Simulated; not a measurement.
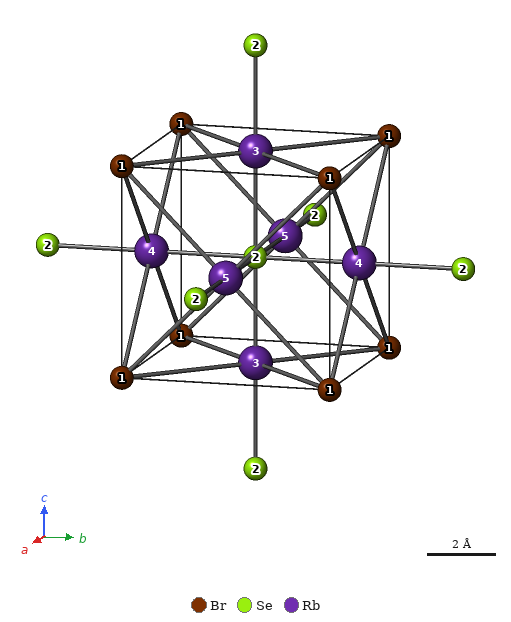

Fig. 1: The structure (ball-and-stick view of the cell of the calculation, seen slightly off an axis; bonded neighbours outside the cell are drawn too; atoms are numbered from 1 in the order of the input). Near neighbours in the crystal (not all of them lie inside the picture): Br has 12 Rb at 4.50 Å; Se has 6 Rb at 3.18 Å; Rb has 4 Br at 4.50 Å and 2 Se at 3.18 Å.

# Single-point calculation of Rb3SeBr

- system: Rb3SeBr (5 atoms in the cell)
- method: DFT PBE, scalar-relativistic, plane waves, PAW, no spin polarisation

It belongs to a series of runs on one base structure; here: volume × 0.940 of the coarse rest volume. Figures and captions count atoms from 1; the log counts them from 0 in places.

**The input**
```yaml
crystal:
  lattice:
    - [6.3607, 0.0, 0.0]
    - [0.0, 6.3607, 0.0]
    - [0.0, 0.0, 6.3607]
  atoms:
    - { symbol: Br, position: [0.0, 0.0, 0.0] }
    - { symbol: Se, position: [0.5, 0.5, 0.5] }
    - { symbol: Rb, position: [0.5, 0.5, 0.0] }
    - { symbol: Rb, position: [0.5, 0.0, 0.5] }
    - { symbol: Rb, position: [0.0, 0.5, 0.5] }
basis:
  ecutwfc: 420
kpoints:
  mp_grid: { grid: [4, 4, 4] }
hamiltonian:
  xc: pbe
scf:
  occupations: { method: gaussian, width: 0.02 }
output:
  forces: true
  stress: true
  eigenvalues: true
```

Hardware: 1 thread of an Arm (aarch64) CPU, shared host.

Launch command:
```bash
dft run input.yaml --threads 1 --pin off --max-ram 1228MiB --backend cpu --events-out ev --progress --plain --runs-dir out
```

**What the program printed**
```
Engine: dft, aarch64-unknown-linux-gnu
Pseudopotentials: kind: paw
Pseudopotential: Br, paw, valence charge 7, recommended cutoff 420 eV (normal), Br.paw
Pseudopotential: Se, paw, valence charge 16, recommended cutoff 420 eV (normal), Se.paw
Pseudopotential: Rb, paw, valence charge 9, recommended cutoff 420 eV (normal), Rb.paw
Functional definition: PBE
  parameter kappa = 0.804
  parameter beta = 0.06672455060314922
  exchange = pbe_x(kappa = kappa, mu = beta*pi^2/3)
  correlation = pbe_c(beta = beta)
Crystal: 5 atoms, lattice volume = 257.344 Å³
Basis set: ecut = 420 eV, 4945 PW (Γ), exchange–correlation on 90×90×90 points (8 copies of the dense FFT grid, shifted against one another)
Bands: 30, of which v1, the nominal top of the filled ones, is band 25 counted from 1 (24 counted from 0)
Symmetry: 48 space group operations
Space group: Pm-3m (ITA 221), of the structure as read, at distance tolerance 6.4e-5 Å
k-points: 10 of 64
Non-local potential: Br, projectors of the file, l = 0: 2, l = 1: 2, l = 2: 2
Non-local potential: Se, projectors of the file, l = 0: 2, l = 1: 2, l = 2: 3, l = 3: 1
Non-local potential: Rb, projectors of the file, l = 0: 3, l = 1: 2, l = 2: 2
PAW form: soft (Blöchl's): semilocal exchange-correlation on the pseudo side does not see the compensation charge
PAW one-centre angular grid: Br, 110 points (default); XC on 64 Gauss nodes
PAW one-centre angular grid: Se, 590 points (default); XC on 64 Gauss nodes
PAW one-centre angular grid: Rb, 110 points (default); XC on 64 Gauss nodes
Initial density: superposition of atomic densities (neutral atoms: chi_scale 0, normalization atom), corrected by the library's trained network
Initial wavefunctions: pseudopotential atomic-orbital guess
Functional: x = pbe(κ = 0.804, μ = 0.2195149727645171), c = pbe(β = 0.06672455060314922)
SCF iter   1: F=—  HF=-18060.103276 eV  |F-HF|=—  |Δ(HF+E_count)|=         —  Δρ=9.76e-4  dr2=4.26e-3  ethr=1.77e-3  ⟨swp⟩=8.9  Hψ=1405  notcnv=0
preconditioner: auto → Resta (q_TF=auto, 2.076 Å⁻¹)  ε∞=2.4  [insulator: Δε(μ)=1.389 eV  Ē_g=11.483 eV  σ=0.020 eV  W_gap=1.00  n_scr=32 (ndim 8)  ℏωp=13.5 eV  f_vac=0.245  D(μ)=0.00/eV (n_scr^D=0)  ε∞_Penn≈2.4]
SCF iter   2: F=—  HF=-18060.103137 eV  |F-HF|=—  |Δ(HF+E_count)|=   1.39e-4  Δρ=2.82e-4  dr2=3.53e-4  ethr=8.52e-6  ⟨swp⟩=3.7  Hψ=775  notcnv=0  defer=10
SCF iter   3: F=—  HF=-18060.103367 eV  |F-HF|=—  |Δ(HF+E_count)|=   2.30e-4  Δρ=1.23e-4  dr2=7.83e-5  ethr=7.07e-7  ⟨swp⟩=2.0  Hψ=567  notcnv=0
automatic band count: iteration 3 solves 29 bands in place of 30: the levels show a gap, and the empty bands left out lie too high to hold charge; the band table lists the bands solved (type scf.n_extra_bands for more)
SCF iter   4: F=—  HF=-18060.103366 eV  |F-HF|=—  |Δ(HF+E_count)|=   1.17e-6  Δρ=4.22e-5  dr2=9.09e-6  ethr=1.57e-7  ⟨swp⟩=3.0  Hψ=543  notcnv=0
SCF iter   5: F=—  HF=-18060.103374 eV  |F-HF|=—  |Δ(HF+E_count)|=   8.39e-6  Δρ=1.21e-5  dr2=3.41e-7  ethr=1.82e-8  ⟨swp⟩=2.0  Hψ=460  notcnv=0
SCF iter   6: F=-18060.103375 eV  HF=-18060.103375 eV  |F-HF|=2.35e-8  |Δ(HF+E_count)|=   6.56e-7  Δρ=2.75e-6  dr2=4.14e-8  ethr=2.00e-10  ⟨swp⟩=7.0  Hψ=1405  notcnv=0
SCF 1 converged in 6 iterations: F = -18060.103375 eV  dr2 = 4.14e-8
  greatest PAW one-centre occupation: 1.000 electrons in one spin orbital (limit 2), on the Se atom at site 1 (counted from 0), in its partial waves of l = 2
```

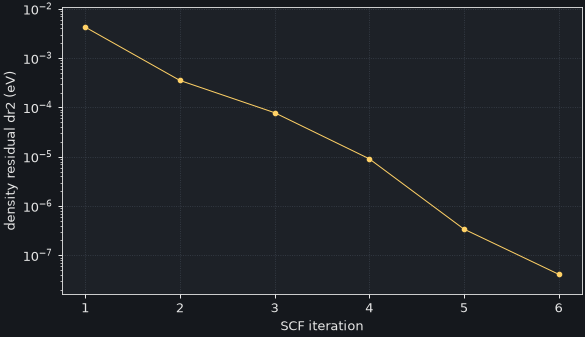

Fig. 2: Convergence of the self-consistent field: density residual dr2 against the SCF iteration. The residual falls at every step.

```
SCF converged after 6 iterations
Free energy (F): -18060.103375 eV
Harris-Foulkes:  -18060.103375 eV  (|F-HF|=2.35e-8)
Internal energy: -18060.103375 eV  (E = F + TS)
E sigma→0 (E₀):  -18060.103375 eV
Fermi energy:    2.921401 eV
--- Per-component energies (eV) ---
  E_band       = -758.030568
  E_kinetic    = 832.746574
  E_local      = -5903.969084  (includes V_loc(G=0)·N_el)
  E_nonlocal   = -6.839391
  E_hartree    = 2419.084999
  E_xc         = -762.906928
  E_vxc        = -615.595747  (∫ρ·V_xc dr)
  E_paw        = -12011.414123  (= ΣΔE_a)
  E_vpaw       = 97.456270  (= ΣTr[D̂ρ^β])
  E_aug_tail   = -0.000583  (compensation charges beyond the density's cutoff)
  E_ewald      = -2626.804838
  E_smearing   = -0.000000  (= −TS)
  E_closure    = 0.000000  (closes the sum)
  Σ components = -18060.103375   (vs F -18060.103375, Δ=0.00e0)
--- Forces (eV/Å), atoms counted from 1 ---
  atom   1  Br    -0.00000000     0.00000000     0.00000000
  atom   2  Se     0.00000000    -0.00000000    -0.00000000
  atom   3  Rb    -0.00000000     0.00000000     0.00000000
  atom   4  Rb     0.00000000     0.00000000    -0.00000000
  atom   5  Rb    -0.00000000     0.00000000     0.00000000
  max |Σ_I F_I| component: 1.85e-29 eV/Å
--- Stress (GPa, compression-positive) ---
        0.845276      -0.000000       0.000000
       -0.000000       0.845276       0.000000
        0.000000       0.000000       0.845276
  P = ⅓ Tr σ = 0.8453 GPa (8.453 kbar)
--- Band table (eV; the first three rows and the last of 10) ---
  k-point 0: bands = ["-42.8124", "-42.8124", "-42.8088", "-42.8088", "-42.8088", "-24.5401", "-24.5184", "-24.5184", "-11.4118", "-8.7947", "-8.7947", "-8.7947", "-8.7032", "-8.7032", "-8.7032", "-8.5222", "-8.5222", "-8.5222", "-8.1855", "0.3556", "0.3556", "0.3556", "2.2593", "2.2593", "2.2593", "3.5832", "5.5951", "5.5951", "6.2612"]
  k-point 1: bands = ["-42.8124", "-42.8124", "-42.8088", "-42.8088", "-42.8088", "-24.5373", "-24.5211", "-24.5184", "-11.4122", "-8.9190", "-8.7784", "-8.7784", "-8.7212", "-8.7089", "-8.7089", "-8.7049", "-8.5331", "-8.5331", "-7.7794", "0.2769", "0.3496", "0.3496", "1.7551", "2.2080", "2.2080", "4.0729", "5.6897", "5.9064", "6.3982"]
  k-point 2: bands = ["-42.8124", "-42.8124", "-42.8088", "-42.8088", "-42.8088", "-24.5329", "-24.5255", "-24.5184", "-11.4126", "-9.0688", "-8.7550", "-8.7550", "-8.7404", "-8.7209", "-8.7209", "-8.7067", "-8.5446", "-8.5446", "-7.5236", "0.2047", "0.3437", "0.3437", "1.3463", "2.1597", "2.1597", "4.9510", "5.1754", "6.4317", "6.5916"]
  k-point 9: bands = ["-42.8124", "-42.8124", "-42.8088", "-42.8088", "-42.8088", "-24.5254", "-24.5254", "-24.5254", "-11.4095", "-9.5915", "-8.8057", "-8.8057", "-8.8057", "-8.6407", "-8.6407", "-8.6407", "-8.4398", "-8.4398", "-6.9328", "0.2984", "0.2984", "0.2984", "1.2058", "1.2058", "1.2058", "6.0251", "6.3287", "6.3287", "6.3287"]
```

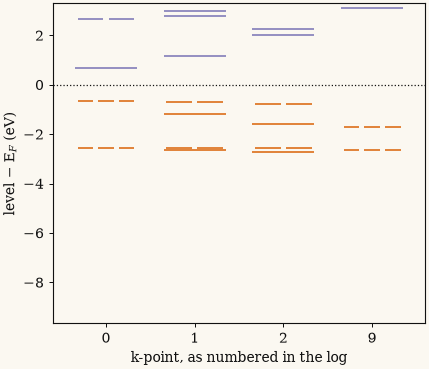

Fig. 3: Kohn–Sham levels near the Fermi level (dotted) at the few k-points that the log prints; levels within 0.02 eV of each other stand side by side. Among these points the highest filled and lowest empty levels are 1.32 eV apart, which is the gap on the mesh.

**Summary**

```tsv
quantity	value
outcome	converged
space group (tolerance 0.01 Å)	Pm-3m (221)
electrons treated	50
free energy	−18060.1034 eV
Fermi energy	2.921 eV
gap on the k-point mesh	1.32 eV
pressure	0.85 GPa
largest force (length of the vector)	under 0.001 eV/Å
wall time	9.8 s
peak memory	0.5 GiB
```
